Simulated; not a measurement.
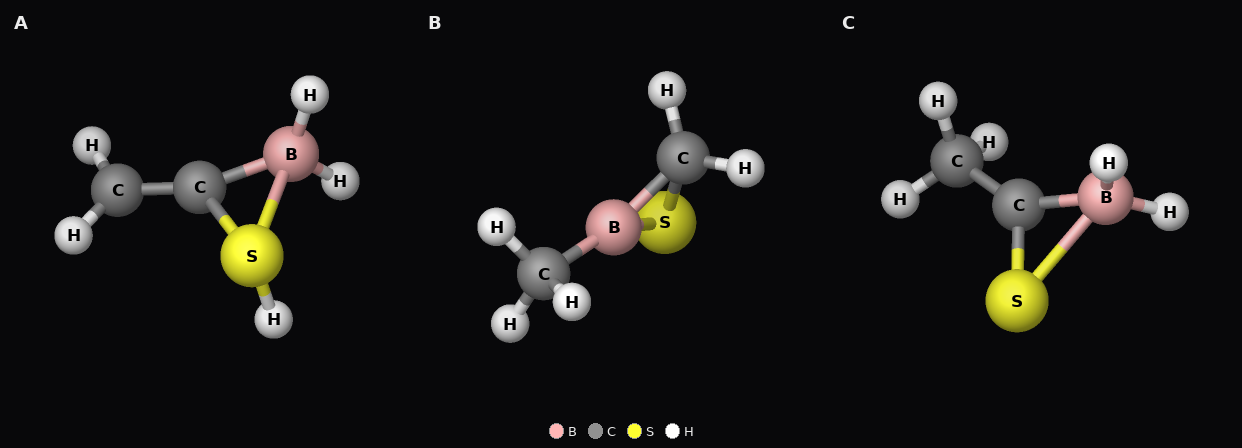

3 stationary structures of one formula. Geometries: PBE0-D4/def2-TZVP. Electronic energies: PBE0-D4/def2-TZVPP, without zero-point energy. No frequency run is at hand to confirm each as a minimum. Each is one conformer, not always the lowest.

### Which is lowest in energy, and by how much?

B is lowest; C lies 127.4 kJ/mol above it, A lies 161.3 kJ/mol above it.

Time and hardware: 3 timed runs behind this (PBE0-D4/def2-TZVPP) needed 4.8 to 6 s of wall time each, on 2 threads of Intel Xeon Platinum 8259CL. Shared hosts; development build.
